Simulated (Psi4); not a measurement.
# C4H6 (1,3-butadiene) at MP2/6-31G(d) (spherical functions)

What is the vertical ionisation energy of C4H6 (1,3-butadiene) at MP2/6-31G* (spherical functions)? The job is set up through a Python script.

The calculation is run with Psi4 1.11.

3 further runs of the same task are left out: 3 set aside as unsound or not needed.

## Step 1: The structure to begin with

The species is C4H6 (10 atoms), meant as a singlet with charge 0. As SMILES, `C=CC=C`. The coordinates come from a PBE0-D4/def2-TZVP relaxation. This is one conformer, not always the lowest.

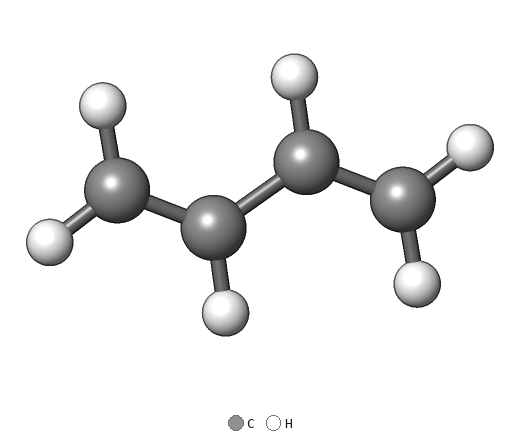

The structure, seen from a chosen angle (carbon grey, hydrogen white).

## Step 2: The energy at MP2/6-31G(d) (spherical functions)

c4h6.xyz reads:

```xyz
10
C4H6
C     -1.238700     0.817200    -1.071400
C     -0.552400     0.453400     0.010700
C      0.569100    -0.463500    -0.010200
C      1.255300    -0.827500     1.072000
H     -0.984700     0.433100    -2.054200
H     -2.072000     1.506400    -1.011400
H     -0.830800     0.855200     0.982800
H      0.847600    -0.865200    -0.982300
H      1.001000    -0.443600     2.054900
H      2.088600    -1.516600     1.012000
```

calc.py reads:

```python
import psi4

psi4.set_memory('1600 MB')
psi4.set_num_threads(1)
psi4.set_output_file('c4h6.out', False)

with open('c4h6.xyz') as f:
    atoms = ''.join(f.readlines()[2:])
molecule = psi4.geometry('0 1\n' + atoms + 'symmetry c1')

options = {'puream': True, 'e_convergence': 1e-09, 'd_convergence': 1e-08, 'scf_type': 'pk', 'num_frozen_docc': 4, 'mp2_type': 'conv'}
psi4.set_options(options)

e, wfn = psi4.energy("mp2/6-31G*", return_wfn=True)
print('E =', round(e, 9))
for k, v in sorted(psi4.core.scalar_variables().items()):
    print(f'{k:45s} {v:18.10f}')
```

Run with:

```console
$ python calc.py
```

c4h6.out:

```text
[...]
  Running in c1 symmetry.
[...]
  Nuclear repulsion =  104.141005028576870
[...]
  Multiplicity = 1
[...]
  Nalpha       = 15
  Nbeta        = 15
[...]
    Number of basis functions: 68
[...]
   @RHF iter   1:  -154.84145534037046   -8.69623e-01   4.82333e-03 DIIS/ADIIS
[...]
   @RHF iter  11:  -154.91825284332003   -7.95808e-13   1.38947e-09 DIIS
[...]
    Orbital Energies [Eh]
    ---------------------
    Doubly Occupied:
       1A    -11.233220     2A    -11.232405     3A    -11.223907
       4A    -11.223891     5A     -1.089402     6A     -0.996590
       7A     -0.822462     8A     -0.749812     9A     -0.640491
      10A     -0.630979    11A     -0.553117    12A     -0.539624
      13A     -0.489726    14A     -0.440739    15A     -0.317804
[...]
  @RHF Final Energy:  -154.91825284332003
   => Energetics <=
    Nuclear Repulsion Energy =            104.1410050285768705
    One-Electron Energy =                -413.7501774476523906
    Two-Electron Energy =                 154.6909195757555153
    Total Energy =                       -154.9182528433200332
[...]
 Multipole Moments:
 ------------------------------------------------------------------------------------
     Multipole            Electronic (a.u.)      Nuclear  (a.u.)        Total (a.u.)
 ------------------------------------------------------------------------------------
 L = 1.  Multiply by 2.5417464519 to convert [e a0] to [Debye]
 Dipole X            :          0.0001875           -0.0002081           -0.0000207
 Dipole Y            :          0.0000516           -0.0000833           -0.0000317
 Dipole Z            :         -0.0001553            0.0001249           -0.0000304
 Magnitude           :                                                    0.0000485
[...]
	SCS-MP2 Total Energy (a.u.)        :  -155.41236720434236
	SOS-MP2 Total Energy (a.u.)        :  -155.37246520767687
	SCSN-MP2 Total Energy (a.u.)       :  -155.12893538571387
[...]
	SOS-PI-MP2 Total Energy (a.u.)     :  -155.44816726840301
[...]
	MP2 Total Energy (a.u.)            :  -155.41646913694726
[...]
```

The script printed:

```text
E = -155.416469137
CURRENT CORRELATION ENERGY                         -0.4982162936
CURRENT ENERGY                                   -155.4164691369
CURRENT REFERENCE ENERGY                         -154.9182528433
DD SOLVATION ENERGY                                 0.0000000000
HF KINETIC ENERGY                                 154.9040832292
HF POTENTIAL ENERGY                              -309.8223360725
HF TOTAL ENERGY                                  -154.9182528433
HF VIRIAL RATIO                                     2.0000914735
MP2 CORRELATION ENERGY                             -0.4982162936
MP2 DOUBLES ENERGY                                 -0.4982162936
MP2 OPPOSITE-SPIN CORRELATION ENERGY               -0.3785103036
MP2 SAME-SPIN CORRELATION ENERGY                   -0.1197059900
MP2 SINGLES ENERGY                                  0.0000000000
MP2 TOTAL ENERGY                                 -155.4164691369
NUCLEAR REPULSION ENERGY                          104.1410050286
ONE-ELECTRON ENERGY                              -413.7501774477
PCM POLARIZATION ENERGY                             0.0000000000
PE ENERGY                                           0.0000000000
SCF ITERATION ENERGY                             -154.9182528433
SCF ITERATIONS                                     11.0000000000
SCF TOTAL ENERGY                                 -154.9182528433
SCS(N)-MP2 CORRELATION ENERGY                      -0.2106825424
SCS(N)-MP2 TOTAL ENERGY                          -155.1289353857
SCS-MP2 CORRELATION ENERGY                         -0.4941143610
SCS-MP2 TOTAL ENERGY                             -155.4123672043
SCS-MP2-VDW CORRELATION ENERGY                     -0.5443461836
SCS-MP2-VDW TOTAL ENERGY                         -155.4625990270
SOS-MP2 CORRELATION ENERGY                         -0.4542123644
SOS-MP2 TOTAL ENERGY                             -155.3724652077
SOS-PI-MP2 CORRELATION ENERGY                      -0.5299144251
SOS-PI-MP2 TOTAL ENERGY                          -155.4481672684
TWO-ELECTRON ENERGY                               154.6909195758
```

Wall time 3.3 s (1 thread of Intel Xeon Platinum 8488C (Sapphire Rapids), shared host); peak memory 0.27 GiB.

## Step 3: The doublet cation, same level

c4h6.py reads:

```python
import psi4

psi4.set_memory(1600000000)
psi4.set_num_threads(1)
psi4.core.set_output_file('run.log', False)

geom = psi4.geometry("""
1 2
C
C 1 1.332028
C 2 1.44876 1 124.05423
C 3 1.332112 2 124.05425 1 -179.98806
H 1 1.085332 2 121.22431 3 0.0092
H 1 1.083045 5 117.09299 2 -179.98705
H 2 1.088085 1 119.54407 6 -0.00228
H 3 1.088073 4 119.54292 2 -179.99821
H 4 1.085422 3 121.22025 8 -179.99818
H 4 1.082981 9 117.09665 3 179.99187
symmetry c1
""")

options = {'basis': '6-31G*', 'reference': 'uhf', 'puream': True, 'e_convergence': 1e-09, 'd_convergence': 1e-08, 'scf_type': 'pk', 'num_frozen_docc': 4, 'mp2_type': 'conv', 'maxiter': 200}
psi4.set_options(options)

result = psi4.energy("mp2")
print(f'mp2 energy: {result:.10f} Eh')
```

Run with:

```console
$ python c4h6.py
```

run.log:

```text
[...]
  Running in c1 symmetry.
[...]
  Nuclear repulsion =  104.141000231634067
[...]
  Multiplicity = 2
[...]
  Nalpha       = 15
  Nbeta        = 14
[...]
    Number of basis functions: 68
[...]
   @UHF iter   1:  -154.58699545641346   -6.15163e-01   3.49847e-03 DIIS/ADIIS
[...]
   @UHF iter  14:  -154.64475046503722   -1.16529e-12   5.21741e-09 DIIS
[...]
   @S^2 Observed:                8.865202337E-01
[...]
    Orbital Energies [Eh]
    ---------------------
    Alpha Occupied:
       1A    -11.496646     2A    -11.496062     3A    -11.494522
       4A    -11.494282     5A     -1.358137     6A     -1.280067
       7A     -1.077326     8A     -0.995023     9A     -0.893798
      10A     -0.884530    11A     -0.810675    12A     -0.783318
      13A     -0.728018    14A     -0.707419    15A     -0.616868
    Alpha Virtual:
      16A     -0.135431    17A      0.017749    18A      0.054596
      19A      0.066264    20A      0.072713    21A      0.124766
      22A      0.145296    23A      0.162642    24A      0.274294
      25A      0.281251    26A      0.353953    27A      0.438280
[...]
  @UHF Final Energy:  -154.64475046503722
   => Energetics <=
    Nuclear Repulsion Energy =            104.1410002316340666
    One-Electron Energy =                -406.1868891779434989
    Two-Electron Energy =                 147.4011384812722270
    Total Energy =                       -154.6447504650372196
  UHF NO Occupations:
  HONO-2 :   13  A 1.9990029
  HONO-1 :   14  A 1.9322329
[...]
 Multipole Moments:
 ------------------------------------------------------------------------------------
     Multipole            Electronic (a.u.)      Nuclear  (a.u.)        Total (a.u.)
 ------------------------------------------------------------------------------------
 L = 1.  Multiply by 2.5417464519 to convert [e a0] to [Debye]
 Dipole X            :          0.0001543           -0.0002114           -0.0000572
 Dipole Y            :         -0.0002897            0.0001453           -0.0001444
 Dipole Z            :          0.0001509            0.0000169            0.0001678
 Magnitude           :                                                    0.0002286
[...]
	SCS-MP2 Total Energy (a.u.)        :  -155.08898089838672
	SOS-MP2 Total Energy (a.u.)        :  -155.05293349464458
	SCSN-MP2 Total Energy (a.u.)       :  -154.83508075679580
[...]
	SOS-PI-MP2 Total Energy (a.u.)     :  -155.12096399957912
[...]
	MP2 Total Energy (a.u.)            :  -155.09304520093647
[...]
```

Standard output:

```text
mp2 energy: -155.0930452009 Eh
```

Run time: 3.3 s. Hardware: 1 thread of Intel Xeon Platinum 8488C (Sapphire Rapids), shared host; peak memory 0.28 GiB.

## Step 4: Summary of results

At MP2/6-31G* (spherical functions), 4 core orbitals frozen:

| quantity | value |
| --- | --- |
| singlet C4H6: total energy | -155.41647 Eh |
| singlet C4H6: HOMO energy (Hartree–Fock orbitals) | -8.65 eV |
| singlet C4H6: LUMO energy (Hartree–Fock orbitals) | 3.52 eV |
| singlet C4H6: HOMO–LUMO gap (Hartree–Fock orbitals) | 12.17 eV |
| singlet C4H6: correlation energy (4 core orbitals frozen) | -498.2 mEh |
| doublet cation: total energy | -155.09305 Eh |
| doublet cation: HOMO energy (Hartree–Fock orbitals) (highest over α and β) | -16.79 eV |
| doublet cation: LUMO energy (Hartree–Fock orbitals) (lowest over α and β) | -6.39 eV |
| doublet cation: correlation energy (4 core orbitals frozen) | -448.3 mEh |
| doublet cation: ⟨S²⟩ of the reference determinant | 0.887 |
| vertical ionisation energy (to the doublet cation) | 8.801 eV |

In words: The vertical ionisation energy comes to 8.80 eV (849 kJ/mol). ⟨S²⟩ (doublet cation) is 0.89 where a pure doublet has 0.75: the reference is spin-contaminated.
